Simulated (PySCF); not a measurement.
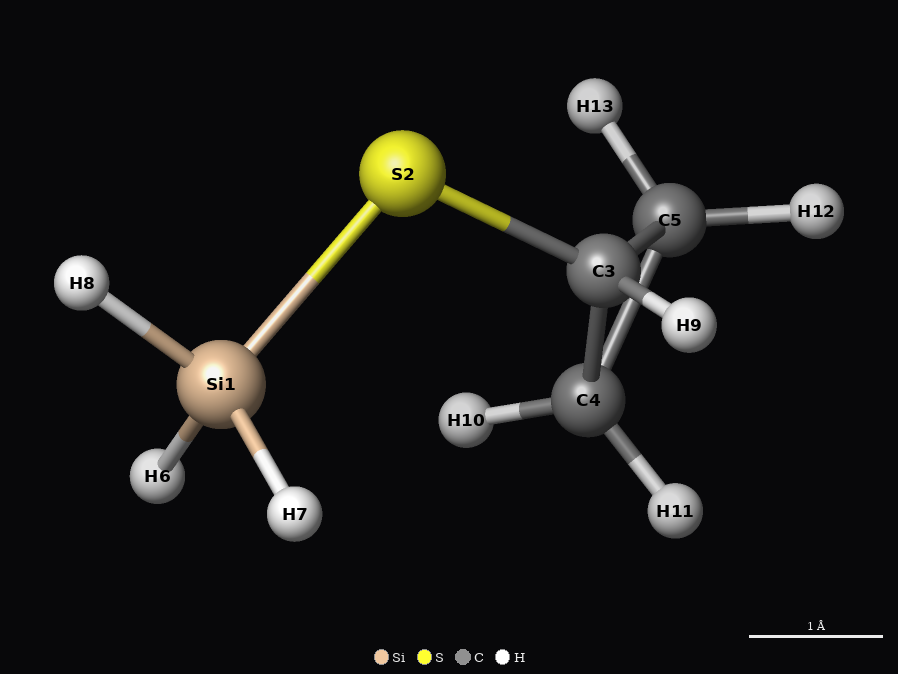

Orthographic view with a scale bar. Geometry: a frame of a GFN2-xTB molecular-dynamics simulation, not a minimum.

Write Cartesian coordinates in Å in the frame of the picture: x to the right, y up, z towards the viewer, origin at the mean of the atomic positions.

```xyz
13
C3H8SSi
Si  -1.97  -0.41   1.20
S   -0.60   1.18   0.96
C    0.92   0.45   0.19
C    0.80  -0.53  -0.90
C    1.42   0.83  -1.17
H   -2.45  -1.10  -0.09
H   -1.41  -1.39   2.06
H   -3.02   0.36   1.75
H    1.57   0.04   0.97
H   -0.12  -0.68  -1.38
H    1.46  -1.36  -0.88
H    2.53   0.90  -1.20
H    0.85   1.70  -1.52
```

Run time: the PBE0/pcSseg-1 NMR shielding run behind this (13 atoms in its input) took 10 s of wall time on one thread of Arm Neoverse V1, with a peak memory of 0.72 GiB. The host was shared, so the time is rough.
